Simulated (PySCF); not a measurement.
# C₃H₇FOSi: core binding energies at several levels of theory, part 2 of 4

PySCF 2.14.0. Atoms count from 0.

**5. Core holes by ΔSCF: PBE0, X2C**

Job settings and geometry (Å):

```
{"job": {"kind": "xps", "xc": "PBE0"}, "charge": 0, "multiplicity": 1}
C      1.948118     0.242320    -0.647068
O      1.180719    -0.026931     0.495009
C     -0.138669     0.354355     0.357216
Si    -1.601920    -0.311770     1.329060
C     -1.097033    -0.472709    -0.477336
F     -1.697839     0.107563    -1.552332
H      1.561298    -0.283853    -1.540122
H      2.972288    -0.102238    -0.450180
H      1.973630     1.325437    -0.874091
H     -0.294535     1.433077     0.155108
H     -2.594918     0.699914     1.765893
H     -1.505829    -1.533843     2.164710
H     -0.697519    -1.470747    -0.716970
```

Level: delta-SCF UKS PBE0, pcX-2 on the ionised atom, pcseg-1 elsewhere, spin-free X2C.

The program printed:

```text
ground state, core basis on atom 0 (C), 154 functions
  cycle   1  E = -583.17784385  |g| = 5.64e-01
  cycle   2  E = -583.11485255  |g| = 8.25e-01
  cycle   3  E = -583.23885464  |g| = 5.97e-02
  cycle   4  E = -583.23937067  |g| = 2.94e-02
  cycle   5  E = -583.23954385  |g| = 8.46e-03
  cycle   6  E = -583.23955641  |g| = 1.37e-03
  cycle   7  E = -583.23955653  |g| = 3.62e-04
  E(ground) = -583.23941033 Eh
hole in C 1s of atom 0
  cycle   1  E = -571.97517119  |g| = 1.51e+00
  cycle   2  E = -570.89893267  |g| = 2.02e+00
  cycle   3  E = -572.43082985  |g| = 4.47e-01
  cycle   4  E = -572.49625969  |g| = 2.57e-01
  cycle   5  E = -572.52055857  |g| = 6.92e-02
  cycle   6  E = -572.52236164  |g| = 1.40e-02
  cycle   7  E = -572.52245589  |g| = 4.81e-03
  cycle   8  E = -572.52247028  |g| = 2.12e-03
  cycle   9  E = -572.52247600  |g| = 9.02e-04
  cycle  10  E = -572.52247661  |g| = 6.07e-04
  cycle  11  E = -572.52247732  |g| = 1.16e-04
  E(ion) = -572.52234904 Eh   <S^2> = 0.7659   hole on atom = 1.000   binding energy = 291.626 eV
ground state, core basis on atom 1 (O), 154 functions
  cycle   1  E = -583.26788518  |g| = 9.06e-02
  cycle   2  E = -583.26777194  |g| = 3.57e-02
  cycle   3  E = -583.26772607  |g| = 3.96e-02
  cycle   4  E = -583.26800002  |g| = 1.71e-03
  cycle   5  E = -583.26799974  |g| = 4.33e-04
  E(ground) = -583.26806439 Eh
hole in O 1s of atom 1
  cycle   1  E = -562.67832651  |g| = 2.24e+00
  cycle   2  E = -562.09893944  |g| = 2.26e+00
  cycle   3  E = -563.42028558  |g| = 4.51e-01
  cycle   4  E = -563.47605940  |g| = 2.33e-01
  cycle   5  E = -563.50063326  |g| = 4.70e-02
  cycle   6  E = -563.50136187  |g| = 1.39e-02
  cycle   7  E = -563.50143382  |g| = 3.60e-03
  cycle   8  E = -563.50144065  |g| = 9.94e-04
  cycle   9  E = -563.50144046  |g| = 2.99e-04
  E(ion) = -563.50145417 Eh   <S^2> = 0.7589   hole on atom = 1.000   binding energy = 537.877 eV
ground state, core basis on atom 2 (C), 154 functions
  cycle   1  E = -583.24311743  |g| = 7.56e-02
  cycle   2  E = -583.24253484  |g| = 7.51e-02
  cycle   3  E = -583.24349020  |g| = 2.17e-02
  cycle   4  E = -583.24357722  |g| = 3.30e-03
  cycle   5  E = -583.24358020  |g| = 3.74e-04
  E(ground) = -583.24351439 Eh
hole in C 1s of atom 2
  cycle   1  E = -571.96819406  |g| = 1.53e+00
  cycle   2  E = -571.17842300  |g| = 1.96e+00
  cycle   3  E = -572.50319040  |g| = 3.23e-01
  cycle   4  E = -572.53457035  |g| = 1.67e-01
  cycle   5  E = -572.54341811  |g| = 4.14e-02
  cycle   6  E = -572.54406122  |g| = 8.45e-03
  cycle   7  E = -572.54409860  |g| = 2.93e-03
  cycle   8  E = -572.54410728  |g| = 1.28e-03
  cycle   9  E = -572.54410820  |g| = 7.51e-04
  cycle  10  E = -572.54410937  |g| = 2.61e-04
  E(ion) = -572.54403900 Eh   <S^2> = 0.7673   hole on atom = 1.000   binding energy = 291.148 eV
ground state, core basis on atom 3 (Si), 165 functions
  cycle   1  E = -583.30537093  |g| = 2.08e-01
  cycle   2  E = -583.30531520  |g| = 3.74e-02
  cycle   3  E = -583.30515204  |g| = 4.21e-02
  cycle   4  E = -583.30557556  |g| = 5.73e-03
  cycle   5  E = -583.30558219  |g| = 1.02e-03
  cycle   6  E = -583.30558287  |g| = 1.57e-04
  E(ground) = -583.30571513 Eh
hole in Si 1s of atom 3
  cycle   1  E = -514.44057625  |g| = 4.39e+00
  cycle   2  E = -514.76674632  |g| = 1.95e+00
  cycle   3  E = -515.24891906  |g| = 7.16e-01
  cycle   4  E = -515.47821137  |g| = 3.07e-01
  cycle   5  E = -515.52201773  |g| = 6.64e-02
  cycle   6  E = -515.52402361  |g| = 1.26e-02
  cycle   7  E = -515.52408424  |g| = 5.82e-03
  cycle   8  E = -515.52410027  |g| = 1.19e-03
  cycle   9  E = -515.52409957  |g| = 5.73e-04
  cycle  10  E = -515.52410078  |g| = 2.48e-04
  E(ion) = -515.52421401 Eh   <S^2> = 0.7525   hole on atom = 1.000   binding energy = 1844.429 eV
hole in Si 2p of atom 3
  cycle   1  E = -579.05011221  |g| = 1.22e+00
  cycle   2  E = -579.03310186  |g| = 9.89e-01
  cycle   3  E = -579.34050448  |g| = 2.81e-01
  cycle   4  E = -579.37851136  |g| = 8.40e-02
  cycle   5  E = -579.38124944  |g| = 2.23e-02
  cycle   6  E = -579.38150465  |g| = 5.28e-03
  cycle   7  E = -579.38151728  |g| = 1.43e-03
  cycle   8  E = -579.38151857  |g| = 7.08e-04
  cycle   9  E = -579.38151900  |g| = 3.00e-04
  E(ion) = -579.38162611 Eh   <S^2> = 0.7529   hole on atom = 1.002   binding energy = 106.780 eV
  2p3/2 = 106.586 eV   2p1/2 = 107.202 eV
ground state, core basis on atom 4 (C), 154 functions
  cycle   1  E = -583.24414078  |g| = 6.17e-02
  cycle   2  E = -583.24407587  |g| = 3.10e-02
  cycle   3  E = -583.24413811  |g| = 2.64e-02
  cycle   4  E = -583.24427110  |g| = 2.34e-03
  cycle   5  E = -583.24427256  |g| = 4.79e-04
  E(ground) = -583.24422100 Eh
hole in C 1s of atom 4
  cycle   1  E = -571.94861290  |g| = 1.52e+00
  cycle   2  E = -570.66071671  |g| = 2.21e+00
  cycle   3  E = -572.43341842  |g| = 4.58e-01
  cycle   4  E = -572.48435666  |g| = 3.17e-01
  cycle   5  E = -572.52094002  |g| = 5.68e-02
  cycle   6  E = -572.52214949  |g| = 1.31e-02
  cycle   7  E = -572.52223108  |g| = 4.69e-03
  cycle   8  E = -572.52224672  |g| = 1.87e-03
  cycle   9  E = -572.52225103  |g| = 1.19e-03
  cycle  10  E = -572.52225277  |g| = 3.65e-04
  E(ion) = -572.52220082 Eh   <S^2> = 0.7674   hole on atom = 1.000   binding energy = 291.761 eV
ground state, core basis on atom 5 (F), 154 functions
  cycle   1  E = -583.29016690  |g| = 1.11e-01
  cycle   2  E = -583.28989534  |g| = 5.58e-02
  cycle   3  E = -583.28999506  |g| = 5.04e-02
  cycle   4  E = -583.29040309  |g| = 1.51e-03
  cycle   5  E = -583.29040271  |g| = 6.18e-04
  cycle   6  E = -583.29040349  |g| = 4.34e-05
  E(ground) = -583.29018683 Eh
hole in F 1s of atom 5
  cycle   1  E = -556.97198452  |g| = 2.60e+00
  cycle   2  E = -556.75204090  |g| = 2.19e+00
  cycle   3  E = -557.75176800  |g| = 5.42e-01
  cycle   4  E = -557.82614374  |g| = 3.57e-01
  cycle   5  E = -557.88362021  |g| = 5.45e-02
  cycle   6  E = -557.88440735  |g| = 2.90e-02
  cycle   7  E = -557.88474377  |g| = 3.56e-03
  cycle   8  E = -557.88474970  |g| = 8.30e-04
  cycle   9  E = -557.88475058  |g| = 3.29e-04
  E(ion) = -557.88454542 Eh   <S^2> = 0.7561   hole on atom = 1.000   binding energy = 691.323 eV
```

It took 52 s on 1 thread of Arm Neoverse V1, shared host; peak memory 0.68 GiB.

The holes in one table. −ε is the ground-state orbital energy:

| hole | stands for | environment | ΔSCF (eV; 2p as the shell's mean) | −ε (eV) | ⟨S²⟩ |
| --- | --- | --- | --- | --- | --- |
| C1s on C0 | C0 | methyl carbon bonded to O | 291.63 | 279.6 | 0.766 |
| O1s on O1 | O1 | ether oxygen | 537.88 | 523.5 | 0.759 |
| C1s on C2 | C2 | three-membered-ring carbon | 291.15 | 279.8 | 0.767 |
| Si1s on Si3 | Si3 | silicon bonded to 2 C, 2 H, in a 3-membered ring | 1844.43 | 1806.9 | 0.752 |
| Si2p on Si3 | Si3 | silicon bonded to 2 C, 2 H, in a 3-membered ring | 106.79 | 99.8 | 0.753 |
| C1s on C4 | C4 | three-membered-ring carbon bearing a halogen | 291.76 | 280.4 | 0.767 |
| F1s on F5 | F5 | fluorine on an sp3 carbon | 691.32 | 674.4 | 0.756 |

With the spin-orbit splitting: Si3 2p3/2 106.59, 2p1/2 107.20 eV. The table gives each 2p level as the mean over the whole 2p shell (two parts 2p3/2, one part 2p1/2), which differs a little from the single hole in the log.

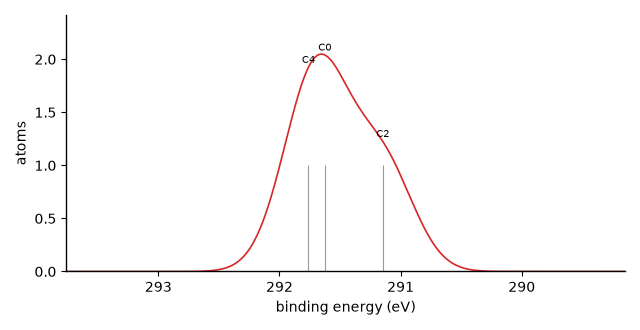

The C1s photoelectron lines, weighted by the number of atoms. Lines are broadened to a width of 0.60 eV (Gaussian).

**6. X-ray photoelectron lines: PBE, X2C**

Settings changed since step 5:

```diff
@@ -1,2 +1,2 @@
-{"job": {"kind": "xps", "xc": "PBE0"}, "charge": 0, "multiplicity": 1}
+{"job": {"kind": "xps", "xc": "PBE"}, "charge": 0, "multiplicity": 1}
 C      1.948118     0.242320    -0.647068
```

Level: delta-SCF UKS PBE, pcX-2 on the ionised atom, pcseg-1 elsewhere, spin-free X2C.

The program printed:

```text
ground state, core basis on atom 0 (C), 154 functions
  cycle   1  E = -583.11919756  |g| = 6.39e-01
  cycle   2  E = -582.82480902  |g| = 1.33e+00
  cycle   3  E = -583.20289042  |g| = 1.25e-01
  cycle   4  E = -583.20558609  |g| = 6.85e-02
  cycle   5  E = -583.20635712  |g| = 2.16e-02
  cycle   6  E = -583.20644130  |g| = 5.83e-03
  cycle   7  E = -583.20645011  |g| = 1.25e-03
  cycle   8  E = -583.20645041  |g| = 2.51e-04
  E(ground) = -583.20624756 Eh
hole in C 1s of atom 0
  cycle   1  E = -571.95483510  |g| = 1.52e+00
  cycle   2  E = -569.29377698  |g| = 2.63e+00
  cycle   3  E = -572.16391110  |g| = 8.73e-01
  cycle   4  E = -572.40689000  |g| = 5.05e-01
  cycle   5  E = -572.49566529  |g| = 1.50e-01
  cycle   6  E = -572.50419562  |g| = 4.19e-02
  cycle   7  E = -572.50497882  |g| = 1.46e-02
  cycle   8  E = -572.50510023  |g| = 3.81e-03
  cycle   9  E = -572.50510759  |g| = 1.48e-03
  cycle  10  E = -572.50510835  |g| = 5.27e-04
  cycle  11  E = -572.50510869  |g| = 1.59e-04
  E(ion) = -572.50493634 Eh   <S^2> = 0.7630   hole on atom = 1.000   binding energy = 291.198 eV
ground state, core basis on atom 1 (O), 154 functions
  cycle   1  E = -583.23368845  |g| = 1.13e-01
  cycle   2  E = -583.23319764  |g| = 5.96e-02
  cycle   3  E = -583.23267472  |g| = 8.02e-02
  cycle   4  E = -583.23383724  |g| = 2.82e-03
  cycle   5  E = -583.23383885  |g| = 1.13e-03
  cycle   6  E = -583.23383837  |g| = 1.93e-04
  E(ground) = -583.23390806 Eh
hole in O 1s of atom 1
  cycle   1  E = -562.65195346  |g| = 2.25e+00
  cycle   2  E = -560.83017159  |g| = 2.90e+00
  cycle   3  E = -563.12904611  |g| = 8.50e-01
  cycle   4  E = -563.33538420  |g| = 5.71e-01
  cycle   5  E = -563.47016054  |g| = 1.37e-01
  cycle   6  E = -563.47482463  |g| = 6.87e-02
  cycle   7  E = -563.47662738  |g| = 1.31e-02
  cycle   8  E = -563.47670020  |g| = 2.72e-03
  cycle   9  E = -563.47670488  |g| = 3.22e-04
  E(ion) = -563.47670756 Eh   <S^2> = 0.7572   hole on atom = 1.000   binding energy = 537.621 eV
ground state, core basis on atom 2 (C), 154 functions
  cycle   1  E = -583.20894066  |g| = 8.74e-02
  cycle   2  E = -583.20733382  |g| = 1.04e-01
  cycle   3  E = -583.20909759  |g| = 4.09e-02
  cycle   4  E = -583.20941841  |g| = 8.00e-03
  cycle   5  E = -583.20943322  |g| = 9.84e-04
  cycle   6  E = -583.20943377  |g| = 2.33e-04
  E(ground) = -583.20933821 Eh
hole in C 1s of atom 2
  cycle   1  E = -571.94797169  |g| = 1.54e+00
  cycle   2  E = -570.07496054  |g| = 2.56e+00
  cycle   3  E = -572.44695995  |g| = 4.42e-01
  cycle   4  E = -572.47542144  |g| = 3.84e-01
  cycle   5  E = -572.52150377  |g| = 9.32e-02
  cycle   6  E = -572.52477740  |g| = 1.80e-02
  cycle   7  E = -572.52491831  |g| = 5.33e-03
  cycle   8  E = -572.52493287  |g| = 1.64e-03
  cycle   9  E = -572.52493447  |g| = 7.95e-04
  cycle  10  E = -572.52493464  |g| = 2.44e-04
  E(ion) = -572.52483288 Eh   <S^2> = 0.7636   hole on atom = 1.000   binding energy = 290.740 eV
ground state, core basis on atom 3 (Si), 165 functions
  cycle   1  E = -583.27263092  |g| = 2.67e-01
  cycle   2  E = -583.27234492  |g| = 5.67e-02
  cycle   3  E = -583.27118512  |g| = 8.23e-02
  cycle   4  E = -583.27283982  |g| = 1.67e-02
  cycle   5  E = -583.27291342  |g| = 2.92e-03
  cycle   6  E = -583.27291401  |g| = 6.81e-04
  cycle   7  E = -583.27291540  |g| = 1.21e-04
  E(ground) = -583.27309604 Eh
hole in Si 1s of atom 3
  cycle   1  E = -514.44281408  |g| = 4.42e+00
  cycle   2  E = -512.71252686  |g| = 2.84e+00
  cycle   3  E = -510.74926834  |g| = 2.65e+00
  cycle   4  E = -515.29682783  |g| = 6.44e-01
  cycle   5  E = -515.28981999  |g| = 6.39e-01
  cycle   6  E = -515.52323348  |g| = 1.57e-01
  cycle   7  E = -515.53421223  |g| = 4.78e-02
  cycle   8  E = -515.53513898  |g| = 2.15e-02
  cycle   9  E = -515.53534246  |g| = 3.26e-03
  cycle  10  E = -515.53534663  |g| = 9.11e-04
  cycle  11  E = -515.53534754  |g| = 6.31e-04
  cycle  12  E = -515.53534646  |g| = 1.32e-04
  E(ion) = -515.53549593 Eh   <S^2> = 0.7518   hole on atom = 1.000   binding energy = 1843.234 eV
hole in Si 2p of atom 3
  cycle   1  E = -579.02836383  |g| = 1.23e+00
  cycle   2  E = -577.58414299  |g| = 1.84e+00
  cycle   3  E = -579.01896131  |g| = 8.52e-01
  cycle   4  E = -579.34940889  |g| = 1.61e-01
  cycle   5  E = -579.35456345  |g| = 1.25e-01
  cycle   6  E = -579.36174546  |g| = 4.80e-02
  cycle   7  E = -579.36267477  |g| = 1.13e-02
  cycle   8  E = -579.36272802  |g| = 4.46e-03
  cycle   9  E = -579.36273792  |g| = 1.11e-03
  cycle  10  E = -579.36273822  |g| = 5.69e-04
  cycle  11  E = -579.36273768  |g| = 1.73e-04
  E(ion) = -579.36287864 Eh   <S^2> = 0.7518   hole on atom = 1.002   binding energy = 106.402 eV
  2p3/2 = 106.206 eV   2p1/2 = 106.829 eV
ground state, core basis on atom 4 (C), 154 functions
  cycle   1  E = -583.20999849  |g| = 7.79e-02
  cycle   2  E = -583.20955449  |g| = 5.83e-02
  cycle   3  E = -583.20979305  |g| = 4.88e-02
  cycle   4  E = -583.21021607  |g| = 6.70e-03
  cycle   5  E = -583.21022661  |g| = 1.87e-03
  cycle   6  E = -583.21022937  |g| = 2.98e-04
  E(ground) = -583.21017189 Eh
hole in C 1s of atom 4
  cycle   1  E = -571.92926008  |g| = 1.53e+00
  cycle   2  E = -567.70270074  |g| = 3.13e+00
  cycle   3  E = -572.00612646  |g| = 1.11e+00
  cycle   4  E = -572.40456496  |g| = 5.23e-01
  cycle   5  E = -572.49146693  |g| = 1.83e-01
  cycle   6  E = -572.50103390  |g| = 8.98e-02
  cycle   7  E = -572.50409817  |g| = 1.66e-02
  cycle   8  E = -572.50419575  |g| = 5.99e-03
  cycle   9  E = -572.50421247  |g| = 1.08e-03
  cycle  10  E = -572.50421334  |g| = 2.75e-04
  E(ion) = -572.50414813 Eh   <S^2> = 0.7638   hole on atom = 1.000   binding energy = 291.326 eV
ground state, core basis on atom 5 (F), 154 functions
  cycle   1  E = -583.25637817  |g| = 1.40e-01
  cycle   2  E = -583.25536063  |g| = 9.18e-02
  cycle   3  E = -583.25524750  |g| = 9.52e-02
  cycle   4  E = -583.25669790  |g| = 4.93e-03
  cycle   5  E = -583.25670250  |g| = 1.69e-03
  cycle   6  E = -583.25670354  |g| = 2.40e-04
  E(ground) = -583.25640603 Eh
hole in F 1s of atom 5
  cycle   1  E = -556.94281627  |g| = 2.61e+00
  cycle   2  E = -555.22579605  |g| = 2.87e+00
  cycle   3  E = -556.92012579  |g| = 1.40e+00
  cycle   4  E = -557.78375159  |g| = 4.61e-01
  cycle   5  E = -557.85163678  |g| = 1.47e-01
  cycle   6  E = -557.85653199  |g| = 8.26e-02
  cycle   7  E = -557.85964159  |g| = 1.04e-02
  cycle   8  E = -557.85969210  |g| = 4.11e-03
  cycle   9  E = -557.85970003  |g| = 6.51e-04
  cycle  10  E = -557.85970033  |g| = 2.21e-04
  E(ion) = -557.85942567 Eh   <S^2> = 0.7551   hole on atom = 1.000   binding energy = 691.087 eV
```

Wall time 28 s (1 thread of Arm Neoverse V1, shared host); peak memory 0.7 GiB.

The holes in one table. −ε is the ground-state orbital energy:

| hole | stands for | environment | ΔSCF (eV; 2p as the shell's mean) | −ε (eV) | ⟨S²⟩ |
| --- | --- | --- | --- | --- | --- |
| C1s on C0 | C0 | methyl carbon bonded to O | 291.20 | 270.3 | 0.763 |
| O1s on O1 | O1 | ether oxygen | 537.62 | 511.1 | 0.757 |
| C1s on C2 | C2 | three-membered-ring carbon | 290.74 | 270.6 | 0.764 |
| Si1s on Si3 | Si3 | silicon bonded to 2 C, 2 H, in a 3-membered ring | 1843.23 | 1783.6 | 0.752 |
| Si2p on Si3 | Si3 | silicon bonded to 2 C, 2 H, in a 3-membered ring | 106.41 | 94.3 | 0.752 |
| C1s on C4 | C4 | three-membered-ring carbon bearing a halogen | 291.33 | 271.1 | 0.764 |
| F1s on F5 | F5 | fluorine on an sp3 carbon | 691.09 | 660.4 | 0.755 |

With the spin-orbit splitting: Si3 2p3/2 106.21, 2p1/2 106.83 eV. The table gives each 2p level as the mean over the whole 2p shell (two parts 2p3/2, one part 2p1/2), which differs a little from the single hole in the log.

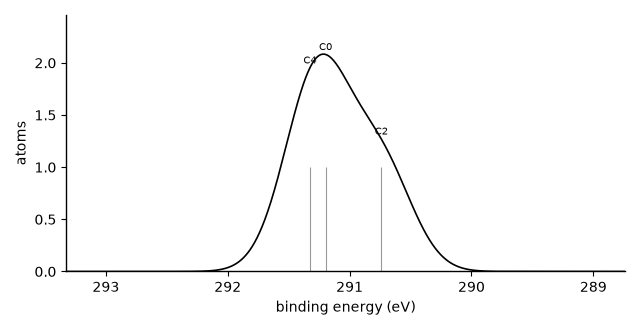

The C1s photoelectron lines, weighted by the number of atoms. Lines are broadened to a width of 0.60 eV (Gaussian).

(Continued in part 3 of 4.)
